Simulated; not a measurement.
## 2H-WS2 bilayer, 2H (AA'): dipole of the cell against applied field, fitted and tested on a withheld row

System: 2H-WS2 bilayer, 2H (AA'), 4 S and 2 W in the cell. Cell as run: a = 3.157, b = 3.157, c = 27.234 Å, angles 90.0, 90.0, 120.0°, 6 atoms. From the study “2H-WS2 bilayer (2H stacking) in a perpendicular field”.

Method: plane-wave DFT, PBE-D3(BJ), built-in PAW; response to a field along the normal, atoms held. The program's warnings: xc potential rough in thin density. Semilocal functionals give gaps that are too small, and excitons are not included. Spin-orbit coupling is left out, which matters for the bands of elements this heavy.

The table, with one value held back:

```
applied field (V/Å)  dipole of the cell (e·Å)
               -0.4                   -0.1961
               -0.3                   -0.1470
               -0.2                   -0.0980
               -0.1                   -0.0490
              -0.05                   -0.0245
                  0                    0.0000
               0.05                    0.0245
                0.1                    0.0490
                0.2                    0.0980
                0.3                    0.1470
                0.4                         ?
```

Fit the rows given and predict the dipole of the cell at applied field = 0.4 V/Å.

**Law.** In a weak field the induced dipole is proportional to the field, so the points should lie on a straight line whose intercept is the permanent dipole. In symbols, p = c0 + c1 F, with dipole of the cell in e·Å.

**Fit.** Least squares on 10 rows: the means are -0.04 for F and -0.01961 for the value; the sums about the means are Sxx = 0.429 and Sxy = 0.210246. So c1 = Sxy/Sxx = 0.490084 and c0 = -0.01961 − c1 × (-0.04) = -6.6434e-6.

```
applied field (V/Å)  computed       fit  computed − fit
               -0.4   -0.1961  -0.19604        -0.00006
               -0.3   -0.1470  -0.14703         0.00003
               -0.2   -0.0980  -0.09802         0.00002
               -0.1   -0.0490  -0.04902         0.00002
              -0.05   -0.0245  -0.02451         0.00001
                  0    0.0000  -0.00001         0.00001
               0.05    0.0245   0.02450         0.00000
                0.1    0.0490   0.04900         0.00000
                0.2    0.0980   0.09801        -0.00001
                0.3    0.1470   0.14702        -0.00002
```

The slope, 0.49 e Å²/V, is the response of the cell; times 14.40 eV Å it is a polarisability volume α of 7.06 Å³. Over the cell's area of 8.63 Å², 4πα/A = 10.3 Å, which in a slab model is d (1 − 1/ε).

**Prediction.** At applied field = 0.4 V/Å the law predicts 0.19603 e·Å. The computed value is 0.1961 e·Å, within one unit of its last digit of the prediction. The row lies beyond the fitted rows, so this is an extrapolation. The miss is of the size of the rounding of the printed values.

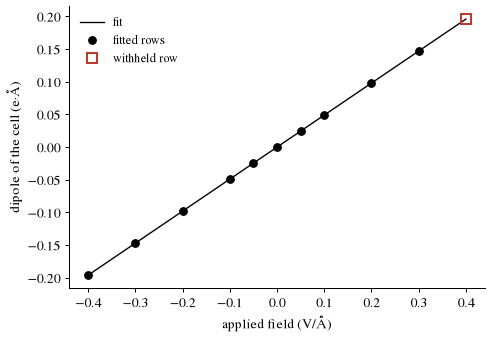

The rows, the fitted law and the withheld row.

Wall times in the study that this comes from, which may hold more runs than are used here (PBE-D3(BJ), WS2, 6 atoms, k-mesh 18×18×1, cutoff 420 eV), all on 2 threads of Intel Xeon at 2.50GHz (Skylake/Cascade Lake), shared host:

| run | runs | wall time |
| --- | --- | --- |
| SCF, bands and DOS | 1 | 49 s |
| SCF and bands | 10 | 48 to 56 s each |

[Logs are printed without paths, hosts, clocks, repeated set-up lines and the standing remarks that a program may print on its own settings, such as how far it seeks lower states.]

[Hosts, paths, dates, database ids (printed as entryN), source tags and the programs' standing remarks are cut or masked in the printed files.]

[Maps of the electrostatic potential energy from the program leave out the sawtooth potential of an applied field or a dipole correction, so their vacuum need not be flat; planar profiles and work functions include it.]
